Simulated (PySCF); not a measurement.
# C2H7FGaN: a tour of settings, part 2 of 2

PySCF 2.14.0. Atoms count from 0.

### 6 J couplings: WP04/def2-SVPD

Job settings and geometry (Å):

```
{"job": {"kind": "j", "xc": "WP04", "basis": "def2-SVPD"}, "charge": 0, "multiplicity": 1}
C     -0.927461    -1.093372     0.015386
N      0.026581    -0.002984     0.013627
C     -0.570912     1.318641     0.017128
Ga     1.828282    -0.330796    -0.047095
F      2.935913     1.011638    -0.076242
H     -1.578960    -1.052430    -0.865511
H     -1.558339    -1.064112     0.911563
H     -0.382978    -2.042344     0.001681
H     -1.200391     1.473989    -0.867683
H     -1.189533     1.469889     0.909925
H      0.228180     2.065501     0.014913
H      2.390818    -1.754306    -0.053719
```

Method: WP04/def2-SVPD indirect spin-spin coupling, non-relativistic, gas phase.

The log of the run:

```text
coarse grid: 45504 points
cycle   1  E = -2174.9761954944  dE = -2.501e-01  |g| = 1.024e+00  |ddm| = 5.578e+00
cycle   2  E = -2174.1628812229  dE =  8.133e-01  |g| = 2.253e+00  |ddm| = 2.959e+00
cycle   3  E = -2175.1858681076  dE = -1.023e+00  |g| = 1.598e-01  |ddm| = 2.165e+00
cycle   4  E = -2175.1898353209  dE = -3.967e-03  |g| = 8.770e-02  |ddm| = 3.357e-01
cycle   5  E = -2175.1910901520  dE = -1.255e-03  |g| = 2.461e-02  |ddm| = 1.218e-01
cycle   6  E = -2175.1911880678  dE = -9.792e-05  |g| = 1.051e-02  |ddm| = 2.998e-02
cycle   7  E = -2175.1912157323  dE = -2.766e-05  |g| = 1.417e-03  |ddm| = 1.264e-02
cycle   8  E = -2175.1912161316  dE = -3.993e-07  |g| = 2.258e-04  |ddm| = 2.422e-03
final grid: 95912 points
cycle   9  E = -2175.1911863346  dE = -2.002e-07  |g| = 2.230e-04  |ddm| = 8.363e-03
cycle  10  E = -2175.1911863278  dE =  6.845e-09  |g| = 2.918e-04  |ddm| = 7.572e-04
cycle  11  E = -2175.1911863454  dE = -1.756e-08  |g| = 6.814e-05  |ddm| = 4.680e-04
cycle  12  E = -2175.1911863463  dE = -8.936e-10  |g| = 2.322e-05  |ddm| = 9.437e-05
converged SCF energy = -2175.1911863463

Indirect spin-spin couplings (Hz)
  i      j    bonds     total        FC       PSO       DSO        SD
  0 C    1 N    1    -23.119   -22.712     0.214    -0.130    -0.490
  0 C    2 C    2     -1.690    -1.496    -0.192    -0.003         -
  0 C    4 F    3      3.674     4.793    -0.739    -0.631     0.250
  0 C    5 H    1    192.713   191.419     0.483     0.811         -
  0 C    6 H    1    193.324   192.033     0.481     0.809         -
  0 C    7 H    1    184.562   183.097     0.583     0.882         -
  0 C    8 H    3      2.179     2.130     0.033     0.016         -
  0 C    9 H    3      2.196     2.148     0.033     0.015         -
  0 C   10 H    3     13.285    13.423     0.349    -0.487         -
  0 C   11 H    3     -0.291    -0.197     0.014    -0.108         -
  1 N    2 C    1    -22.939   -22.454     0.152    -0.130    -0.507
  1 N    4 F    2     -4.475   -10.484     6.312     0.247    -0.550
  1 N    5 H    2      1.489     1.711    -0.179    -0.033    -0.010
  1 N    6 H    2      1.305     1.528    -0.178    -0.033    -0.011
  1 N    7 H    2      1.544     1.761    -0.103    -0.079    -0.036
  1 N    8 H    2      1.793     2.026    -0.188    -0.033    -0.012
  1 N    9 H    2      1.685     1.921    -0.188    -0.035    -0.013
  1 N   10 H    2      1.492     1.723    -0.112    -0.087    -0.032
  1 N   11 H    2    -28.405   -28.946     0.156     0.378     0.007
  2 C    4 F    3     -1.616    -1.296    -0.102    -0.070    -0.148
  2 C    5 H    3      2.216     2.166     0.031     0.020         -
  2 C    6 H    3      2.081     2.034     0.034     0.013         -
  2 C    7 H    3     12.960    13.105     0.348    -0.492         -
  2 C    8 H    1    192.223   190.925     0.486     0.812         -
  2 C    9 H    1    192.337   191.037     0.490     0.810         -
  2 C   10 H    1    188.661   187.270     0.514     0.876         -
  2 C   11 H    3      2.424     3.068     0.180    -0.824         -
  4 F    5 H    4      1.556     2.936     0.456    -1.823    -0.014
  4 F    6 H    4      2.169     3.555     0.468    -1.833    -0.021
  4 F    8 H    4     -0.194     0.581     0.221    -0.863    -0.132
  4 F    9 H    4     -0.224     0.559     0.243    -0.900    -0.126
  4 F   10 H    4      0.587     0.584    -1.317     1.474    -0.154
  4 F   11 H    2    106.935   112.803    -0.957    -4.206    -0.705
  5 H    6 H    2    -11.482   -11.196     1.981    -2.267         -
  5 H    7 H    2    -15.131   -15.006     1.974    -2.098         -
  5 H    8 H    4      0.762     0.221    -0.814     1.355         -
  5 H    9 H    4      0.739     0.747     0.584    -0.592         -
  5 H   10 H    4     -0.588    -0.283     1.257    -1.562         -
  5 H   11 H    4     -0.948    -0.427     0.563    -1.083         -
  6 H    7 H    2    -15.173   -15.041     1.980    -2.113         -
  6 H    8 H    4      0.738     0.753     0.601    -0.616         -
  6 H    9 H    4      0.740     0.208    -0.801     1.332         -
  6 H   10 H    4     -0.590    -0.287     1.257    -1.560         -
  6 H   11 H    4     -0.855    -0.342     0.571    -1.084         -
  7 H    8 H    4     -0.604    -0.300     1.268    -1.573         -
  7 H    9 H    4     -0.611    -0.304     1.277    -1.585         -
  7 H   10 H    4      0.696     1.253     1.445    -2.003         -
  7 H   11 H    4      0.771    -0.283    -0.847     1.901         -
  8 H    9 H    2    -11.904   -11.618     1.969    -2.255         -
  8 H   10 H    2    -15.218   -15.068     1.939    -2.090         -
  8 H   11 H    4     -1.616    -0.031     0.772    -2.357         -
  9 H   10 H    2    -15.411   -15.258     1.937    -2.090         -
  9 H   11 H    4     -1.342     0.222     0.781    -2.344         -
 10 H   11 H    4     -2.220     0.629     0.640    -3.489         -
```

Wall time 28 s (1 thread of Arm Neoverse V1, shared host); peak memory 0.89 GiB.

The basis is not made for couplings: without tight functions at the nuclei these values are rough.

Key values: J(C0,H5) 190.6 Hz, J(F4,H11) 106.9 Hz, J(N1,H11) -28.4 Hz (means over like pairs).

### 7 Comparing the runs: electronic excitations

Excitations and ground-state properties, with basis size and wall time:

```
                 run  lowest singlet (eV)  brightest (eV)      f  gap (eV)  α (Å³)  μ (D)  functions  time
LC-wPBE/aug-pcSseg-1                 5.83            5.83  0.089      9.95    8.91   2.41        217  46 s
   LC-wPBE/def2-SVPD                 5.99            9.67  0.315     10.71    8.82   2.49        177  46 s
```

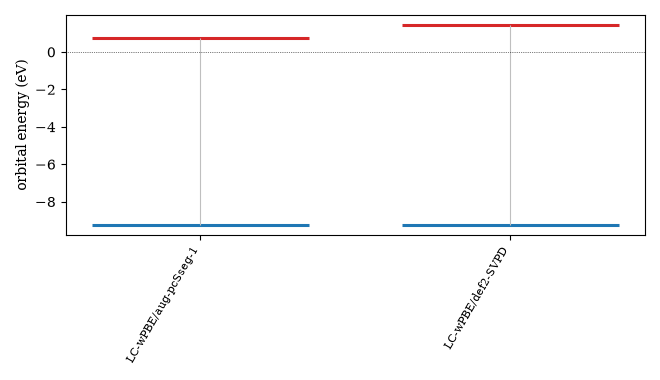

HOMO (blue) and LUMO (red) run by run.

### 8 Comparing the runs: spin-spin couplings

Couplings (Hz), each a mean over the pairs like the one named, with basis size and wall time:

```
           run  C0–H5  F4–H11  C0–N1  N1–H11  H5–H6  N1–F4  C0–H8  functions  time
   HF/def2-SVP  219.7   139.0  -57.1   -25.6  -23.0  -31.4    6.0        123  11 s
WP04/def2-SVPD  190.6   106.9  -23.0   -28.4  -14.1   -4.5    5.8        177  28 s
```

### 9 What came out

This closing draws on all 2 parts.

```
                                   quantity                                            value
      lowest singlet (LC-wPBE/aug-pcSseg-1)                      5.83 eV (213 nm), f = 0.089
                             lowest triplet                                          4.69 eV
largest coupling of the table (HF/def2-SVP)   1J(C,H) C0–H5, 219.7 Hz (mean over like pairs)
                range of the lowest singlet                                  5.83 to 5.99 eV
    range of J(C0,H5), mean over like pairs                                190.6 to 219.7 Hz
              property runs in this session  5, of which 0 failed and 1 gave unsound results
```

In words: Single values in the summary come from the first sound run of each kind (LC-wPBE/aug-pcSseg-1; HF/def2-SVP), which need not be the best level. The first singlet state (HOMO→LUMO 0.45, HOMO→LUMO+9 0.12) lies at 5.83 eV and is bright. The lowest triplet lies 1.14 eV below the lowest singlet. Hartree-Fock holds no correlation and is known to exaggerate Fermi-contact couplings, so these values are no estimate of measured ones. In the run at HF/def2-SVP, the largest coupling of the table is C0–H5 (mean over like pairs), 219.7 Hz, of which the Fermi-contact term gives 218.5 Hz. Couplings across rotatable bonds belong to this one conformer; where others are populated, the observed values are averages. The lowest singlet runs from 5.83 eV (LC-wPBE/aug-pcSseg-1) to 5.99 eV (LC-wPBE/def2-SVPD), while the orbital gap spans 9.95 to 10.71 eV. The lowest state need not be the same one in every run. The runs solved for a few states only, so the brightest column depends on that window. The coupling C0–H5, as a mean over pairs of its kind, runs from 190.6 Hz (WP04/def2-SVPD) to 219.7 Hz (HF/def2-SVP). Spin-orbit coupling is left out, which matters for shieldings and couplings at and beside the heavy atoms. Couplings from bases without tight functions are rough.
